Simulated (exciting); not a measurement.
**Core excitons at the Ag L₃ edge of TaAgO3**

Aim: the Ag L₃ absorption edge of TaAgO3 with the electron–hole interaction treated explicitly, and what each term of the kernel does.

Calculated with exciting sodium; X-ray absorption, core-level Bethe-Salpeter equation, exchange and statically screened direct term, Tamm-Dancoff, all-electron LAPW+lo LDA.

## 1. The structure

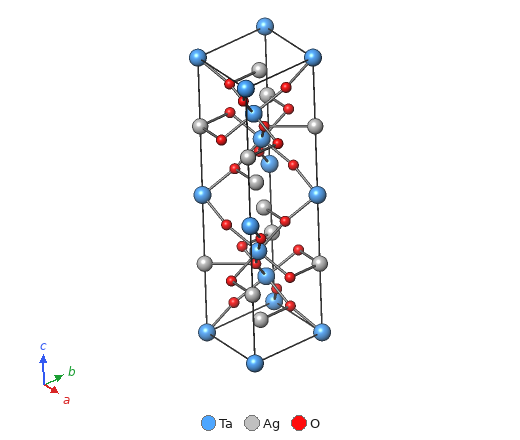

Start, viewed from a free direction; tantalum blue, silver light grey, oxygen red. This picture shows the conventional cell, with its axes. Bonds to atoms that aren't drawn are left out. Some periodic images of atoms are drawn too.

Structure file:

```
Ta Ag O
1.0
     2.78783    1.60955    4.64445
    -2.78783    1.60955    4.64445
     0.00000   -3.21911    4.64445
Ta Ag O
2 2 6
Direct
  0.00000 0.00000 0.00000
  0.50000 0.50000 0.50000
  0.75000 0.75000 0.75000
  0.25000 0.25000 0.25000
  0.80653 0.25000 0.69347
  0.25000 0.69347 0.80653
  0.69347 0.80653 0.25000
  0.75000 0.30653 0.19347
  0.19347 0.75000 0.30653
  0.30653 0.19347 0.75000
```

Differences between curves are given as r.m.s. difference over r.m.s. height.

## 2. The self-consistent potential

The species files are the program's own, with muffin-tin radii set in the input.

Input file input.xml:

```
<input>
  <title>TaAgO3</title>
  <structure speciespath="." autormt="false" epslat="1.0e-5">
    <crystal>
      <basevect>5.2682318572 3.0416150810 8.7767291203</basevect>
      <basevect>-5.2682318572 3.0416150810 8.7767291203</basevect>
      <basevect>0.0000000000 -6.0832301618 8.7767291203</basevect>
    </crystal>
    <species speciesfile="Ta.xml" rmt="2.135">
      <atom coord="0.0000000000 0.0000000000 0.0000000000"/>
      <atom coord="0.5000000000 0.5000000000 0.5000000000"/>
    </species>
    <species speciesfile="Ag.xml" rmt="2.245">
      <atom coord="0.7500000000 0.7500000000 0.7500000000"/>
      <atom coord="0.2500000000 0.2500000000 0.2500000000"/>
    </species>
    <species speciesfile="O.xml" rmt="1.548">
      <atom coord="0.8065260000 0.2500000000 0.6934740000"/>
      <atom coord="0.2500000000 0.6934740000 0.8065260000"/>
      <atom coord="0.6934740000 0.8065260000 0.2500000000"/>
      <atom coord="0.7500000000 0.3065260000 0.1934740000"/>
      <atom coord="0.1934740000 0.7500000000 0.3065260000"/>
      <atom coord="0.3065260000 0.1934740000 0.7500000000"/>
    </species>
  </structure>
  <groundstate do="fromscratch" xctype="LDA_PW" ngridk="3 3 3" rgkmax="6.5" gmaxvr="14" nempty="8" swidth="0.001" maxscl="100" epsengy="1e-5"/>
</input>
```

Command:

```sh
> OMP_NUM_THREADS=1 mpirun -n 2 exciting
```

What it wrote:

```text
EXCITING SODIUM started
********************************************************************************
* Ground-state run starting from atomic densities                              *
********************************************************************************
+ Starting initialization                                                      +
 Lattice vectors (cartesian) :
      5.2682318572      3.0416150810      8.7767291203
     -5.2682318572      3.0416150810      8.7767291203
      0.0000000000     -6.0832301618      8.7767291203
 Reciprocal lattice vectors (cartesian) :
      0.5963277127      0.3442899655      0.2386304822
     -0.5963277127      0.3442899655      0.2386304822
     -0.0000000000     -0.6885799309      0.2386304822
 Unit cell volume                           :     843.8263408743
 Brillouin zone volume                      :       0.2939588413
 Species :    1 (Ta)
     parameters loaded from                 :    Ta.xml
     name                                   :    tantalum
     nuclear charge                         :     -73.00000000
     electronic charge                      :      73.00000000
     atomic mass                            :  329847.84330000
     muffin-tin radius                      :       2.13500000
     # of radial points in muffin-tin       :     600
     atomic positions (lattice) :
       1 :   0.00000000  0.00000000  0.00000000
       2 :   0.50000000  0.50000000  0.50000000
 Species :    2 (Ag)
     parameters loaded from                 :    Ag.xml
     name                                   :    silver
     nuclear charge                         :     -47.00000000
     electronic charge                      :      47.00000000
     atomic mass                            :  196631.69970000
     muffin-tin radius                      :       2.24500000
     # of radial points in muffin-tin       :     400
     atomic positions (lattice) :
       1 :   0.75000000  0.75000000  0.75000000
       2 :   0.25000000  0.25000000  0.25000000
 Species :    3 (O)
     parameters loaded from                 :    O.xml
     name                                   :    oxygen
     nuclear charge                         :      -8.00000000
     electronic charge                      :       8.00000000
     atomic mass                            :   29165.12203000
     muffin-tin radius                      :       1.54800000
     # of radial points in muffin-tin       :     250
     atomic positions (lattice) :
       1 :   0.80652600  0.25000000  0.69347400
       2 :   0.25000000  0.69347400  0.80652600
       3 :   0.69347400  0.80652600  0.25000000
       4 :   0.75000000  0.30652600  0.19347400
       5 :   0.19347400  0.75000000  0.30652600
       6 :   0.30652600  0.19347400  0.75000000
 Total number of atoms per unit cell        :      10
 Spin treatment                             :    spin-unpolarised
 Number of Bravais lattice symmetries       :      12
 Number of crystal symmetries               :      12
 k-point grid                               :       3    3    3
 Total number of k-points                   :       6
 k-point set is reduced with crystal symmetries
 R^MT_min * |G+k|_max (rgkmax)              :       6.50000000
 Species with R^MT_min                      :       3 (O)
 Maximum |G+k| for APW functions            :       4.19896641
 Maximum |G| for potential and density      :      14.00000000
 G-vector grid sizes                        :      48    48    48
 Total number of G-vectors                  :   39147
 Maximum angular momentum used for
     APW functions                          :       8
     computing H and O matrix elements      :       8
     potential and density                  :       8
     inner part of muffin-tin               :       2
 Total nuclear charge                       :    -288.00000000
 Total electronic charge                    :     288.00000000
 Total core charge                          :     160.00000000
 Total valence charge                       :     128.00000000
 Number of empty states                     :       8
 Total number of valence states             :      73
 Maximum Hamiltonian size                   :    1163
 Maximum number of plane-waves              :    1059
 Total number of local-orbitals             :     104
 Exchange-correlation type                  :       3
     Perdew-Wang, Phys. Rev. B 45, 13244 (1992)
 Smearing scheme                            :    Gaussian
 Smearing width                             :       0.00100000
 Using multisecant Broyden potential mixing
+ Ending initialization                                                        +
********************************************************************************
* Groundstate module started                                                   *
********************************************************************************
 Output level for this task is set to normal
+ Self-consistent loop started                                                 +
 Density and potential initialised from atomic data
+ SCF iteration number :    1                                                  +
 Total energy                               :    -42244.97889636
 _______________________________________________________________
 Fermi energy                               :         0.25836954
 Kinetic energy                             :     46665.80128225
 Coulomb energy                             :    -87956.02784200
 Exchange energy                            :      -927.29424487
 Correlation energy                         :       -27.45809174
 DOS at Fermi energy (states/Ha/cell)       :         0.00000000
 Electron charges :
     core                                   :       160.00000000
     core leakage                           :         0.00007205
     valence                                :       128.00000000
     interstitial                           :        15.37972363
     charge in muffin-tin spheres :
                  atom     1    Ta          :        68.77258459
                  atom     2    Ta          :        68.77258459
                  atom     3    Ag          :        44.78814801
                  atom     4    Ag          :        44.78814801
                  atom     5     O          :         7.58313520
                  atom     6     O          :         7.58313520
                  atom     7     O          :         7.58313520
                  atom     8     O          :         7.58313520
                  atom     9     O          :         7.58313520
                  atom    10     O          :         7.58313520
     total charge in muffin-tins            :       272.62027637
     total charge                           :       288.00000000
 Estimated fundamental gap                  :         0.05613558
        valence-band maximum at    6      0.6667  0.3333  0.3333
     conduction-band minimum at    1      0.0000  0.0000  0.0000
[... further iterations ...]
| Convergence targets achieved. Performing final SCF iteration                 +
 Total energy                               :    -42307.86551944
 _______________________________________________________________
 Fermi energy                               :         0.25142118
 Kinetic energy                             :     46612.92589155
 Coulomb energy                             :    -87966.73079874
 Exchange energy                            :      -926.64477025
 Correlation energy                         :       -27.41584200
 DOS at Fermi energy (states/Ha/cell)       :         0.00000000
 Electron charges :
     core                                   :       160.00000000
     core leakage                           :         0.00006916
     valence                                :       128.00000000
     interstitial                           :        16.97089186
     charge in muffin-tin spheres :
                  atom     1    Ta          :        69.46675987
                  atom     2    Ta          :        69.46675987
                  atom     3    Ag          :        45.05002108
                  atom     4    Ag          :        45.05002108
                  atom     5     O          :         6.99925771
                  atom     6     O          :         6.99925771
                  atom     7     O          :         6.99925771
                  atom     8     O          :         6.99925771
                  atom     9     O          :         6.99925771
                  atom    10     O          :         6.99925771
     total charge in muffin-tins            :       271.02910814
     total charge                           :       288.00000000
 Estimated fundamental gap                  :         0.07135836
        valence-band maximum at    2      0.3333  0.0000  0.0000
     conduction-band minimum at    3      0.3333  0.3333  0.0000
+ Self-consistent loop stopped                                                 +
 STATE.OUT is written
********************************************************************************
* Groundstate module stopped                                                   *
********************************************************************************
 Total time spent (seconds)                 :       191.40
- CAUTION! Warnings have been written in file WARNING.OUT !                    -
| EXCITING SODIUM stopped                                                      =
```

The job ended after 3.2 min (2 MPI ranks of Arm Neoverse V1, shared host).

The warnings file holds hints only, no warning.

The mesh shows a gap of 1.94 eV. Core levels (Dirac, from the valence top):

```
atom  level  energy (eV)
  Ag  2s1/2      -3716.6
  Ag  2p1/2      -3455.5
  Ag  2p3/2      -3280.4
  Ag  3s1/2       -675.8
  Ag  3p1/2       -571.8
  Ag  3p3/2       -540.9
  Ag  3d3/2       -356.0
  Ag  3d5/2       -349.8
```

## 3. A richer basis for the empty states

Each species file gets more local orbitals, built from u and its energy derivative at 0.15 Ha and u at 0.9 Ha.

input.xml is that of step 2.

Input file SPECIES.xml, added lines:

```
<lo l="L">  <!-- L = 0, 1, 2, and 3 from Cs on -->
  <wf matchingOrder="0" trialEnergy="0.1500" searchE="false"/>
  <wf matchingOrder="1" trialEnergy="0.1500" searchE="false"/>
  <wf matchingOrder="0" trialEnergy="0.9000" searchE="false"/>
</lo>
```

Command:

```sh
> OMP_NUM_THREADS=1 mpirun -n 2 exciting
```

What it wrote:

```text
EXCITING SODIUM started
********************************************************************************
* Ground-state run starting from atomic densities                              *
********************************************************************************
+ Starting initialization                                                      +
[... lattice and species ...]
 Spin treatment                             :    spin-unpolarised
 Number of Bravais lattice symmetries       :      12
[...]
+ Self-consistent loop stopped                                                 +
 STATE.OUT is written
********************************************************************************
* Groundstate module stopped                                                   *
********************************************************************************
 Total time spent (seconds)                 :       235.05
- CAUTION! Warnings have been written in file WARNING.OUT !                    -
| EXCITING SODIUM stopped                                                      =
[key lines of the parts left out:]
Total energy                               :    -42307.86889807
Fermi energy                               :         0.25191466
```

Elapsed: 4 min, on 2 MPI ranks.

Against the first ground state the total energy moves by -9 meV an atom and the gap by 0.00 eV.

(Part 1 of 3 ends here.)

[Banner, clock and machine lines of the logs are left out without a mark of their own.]

[Logs are printed without paths, hosts, clocks, repeated set-up lines and the standing remarks that a program may print on its own settings, such as how far it seeks lower states.]

[Hosts, paths, dates, database ids (printed as entryN), source tags and the programs' standing remarks are cut or masked in the printed files.]
